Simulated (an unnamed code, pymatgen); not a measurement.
# VCuS3, a series: strain component xx

Space group Pm-3m (no. 221), a = 4.4869 Å.

| site | atom | x | y | z |
| --- | --- | --- | --- | --- |
| 1a | Cu | 0 | 0 | 0 |
| 1b | V | 1/2 | 1/2 | 1/2 |
| 3c | S | 0 | 1/2 | 1/2 |

A made-up structure: cell and coordinates come from a PBEsol relaxation of a made-up starting structure.

Simulated with pymatgen: kinematic powder X-ray diffraction, neutral independent atoms without anomalous dispersion, Lorentz-polarisation factor of an unpolarised beam without monochromator; no thermal factor.

Radiation: Cu Kα (mean) X-rays, λ = 1.54184 Å; lines of intensity 2 or more. The frame has x along a, y in the ab plane and z along c*. The series: strain component xx, fractional coordinates held.

Lines within 0.002° are merged and each list is scaled to its strongest, cut at its first lines and, in the strained lists, at 1. Unstrained pattern:

```
 2θ (°)   d (Å)      I       hkl
 19.787  4.4869    4.7       100
 28.125  3.1727   84.8       110
 34.626  2.5905   61.0       111
 40.196  2.2435  100.0       200
 49.778  1.8318   33.7       211
 58.151  1.5864   61.2       220
 65.821  1.4189   13.3       310
 69.479  1.3529   20.7       311
 73.051  1.2953   19.9       222
 80.013  1.1992   14.1       321
 86.827  1.1217    9.6       400
 93.596  1.0576    7.0  411, 330
 96.994  1.0294   10.2       331
100.417  1.0033   30.7       420
107.391  0.9566    3.9       332
114.644  0.9159   30.0       422
122.348  0.8800   11.8  431, 510
126.448  0.8635   14.7  511, 333
```

Strain -0.003: cell a = 4.4735 Å, b = 4.4869 Å, c = 4.4869 Å, α = 90.00°, β = 90.00°, γ = 90.00°; space group P4/mmm.

```
2θ (°)      I  hkl
19.787    4.7  010
19.847    2.3  100
28.125   42.4  011
28.168   84.5  110
34.662   91.2  111
40.196  100.0  020
40.322   49.5  200
49.804   33.7  121
49.884   16.7  211
58.151   30.6  022
58.247   60.9  220
65.821    6.6  031
65.843    6.6  130
66.022    6.6  310
69.501   20.7  131
69.675   10.3  311
73.137   29.8  222
80.033    7.0  132
80.095    7.0  231
80.199    7.0  321
86.827    9.6  040
87.154    4.8  400
93.617    4.7  141
93.780    2.3  330
93.923    2.3  411
97.015    5.1  133
```

Strain -0.008: cell a = 4.4510 Å, b = 4.4869 Å, c = 4.4869 Å, α = 90.00°, β = 90.00°, γ = 90.00°; space group P4/mmm.

```tsv
2θ (°)	I	hkl
19.787	4.7	010
19.948	2.3	100
28.125	42.4	011
28.241	84.0	110
34.722	90.7	111
40.196	100.0	020
40.535	48.7	200
49.849	33.6	121
50.064	16.6	211
58.151	30.6	022
58.409	60.4	220
65.821	6.6	031
65.881	6.6	130
66.360	6.5	310
69.537	20.7	131
70.004	10.1	311
73.280	29.6	222
80.068	7.0	132
80.235	7.0	231
80.513	6.9	321
86.827	9.6	040
87.704	4.7	400
93.651	4.7	141
94.091	2.3	330
94.475	2.3	411
97.049	5.1	133
```

Strain -0.015: cell a = 4.4196 Å, b = 4.4869 Å, c = 4.4869 Å, α = 90.00°, β = 90.00°, γ = 90.00°; space group P4/mmm.

| 2θ (°) | I | hkl |
| --- | --- | --- |
| 19.787 | 4.7 | 010 |
| 20.091 | 2.2 | 100 |
| 28.125 | 42.4 | 011 |
| 28.345 | 83.2 | 110 |
| 34.808 | 90.0 | 111 |
| 40.196 | 100.0 | 020 |
| 40.835 | 47.6 | 200 |
| 49.913 | 33.4 | 121 |
| 50.319 | 16.3 | 211 |
| 58.151 | 30.6 | 022 |
| 58.639 | 59.6 | 220 |
| 65.821 | 6.6 | 031 |
| 65.934 | 6.6 | 130 |
| 66.841 | 6.3 | 310 |
| 69.590 | 20.6 | 131 |
| 70.473 | 9.9 | 311 |
| 73.485 | 29.4 | 222 |
| 80.118 | 7.0 | 132 |
| 80.434 | 6.9 | 231 |
| 80.960 | 6.8 | 321 |
| 86.827 | 9.6 | 040 |
| 88.489 | 4.6 | 400 |
| 93.700 | 4.7 | 141 |
| 94.533 | 2.3 | 330 |
| 95.262 | 2.3 | 411 |
| 97.099 | 5.1 | 133 |

At strain -0.015, 200 at 40.196° splits into 40.196° (020) and 40.835° (200); 110 at 28.125° splits into 28.125° (011) and 28.345° (110); 220 at 58.151° splits into 58.151° (022) and 58.639° (220); 111 at 34.626° moves to 34.808°. The symmetry falls from Pm-3m to P4/mmm. A line shifts by Δ(2θ) = −2 tan θ Δd/d, more at high angle for equal Δd/d.

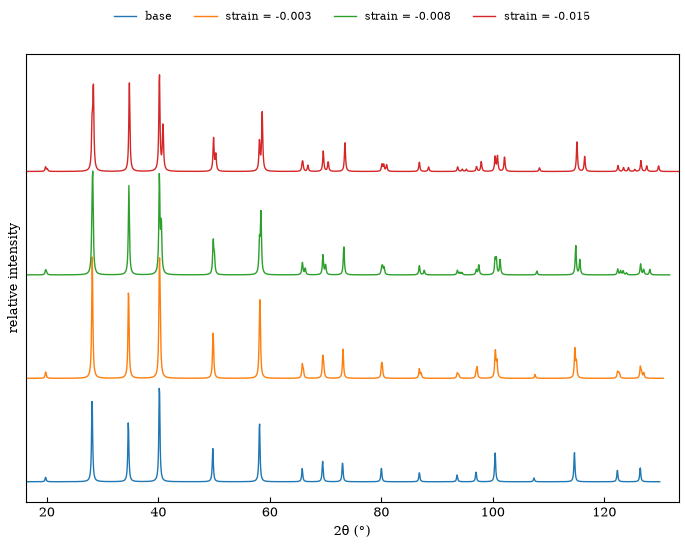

The series, stacked from the base upward.

Measured cost of this study's runs, whether or not they are used above (VCuS3), all on 4 threads of Intel Xeon at 2.60GHz (Ice Lake), shared host:

| program | run | level | atoms | k-mesh | cutoff | runs | wall time |
| --- | --- | --- | --- | --- | --- | --- | --- |
| pymatgen | X-ray powder pattern | – | – | – | – | 4 | 1.2 to 1.6 s each |
| unnamed code | cell relaxation | PBEsol, spin-polarised | 5 | 6×6×6 | 420 eV | 1 | 15 s |

[Logs are printed without paths, hosts, clocks, repeated set-up lines and the standing remarks that a program may print on its own settings, such as how far it seeks lower states.]

[A formula made up here can match a known compound.]
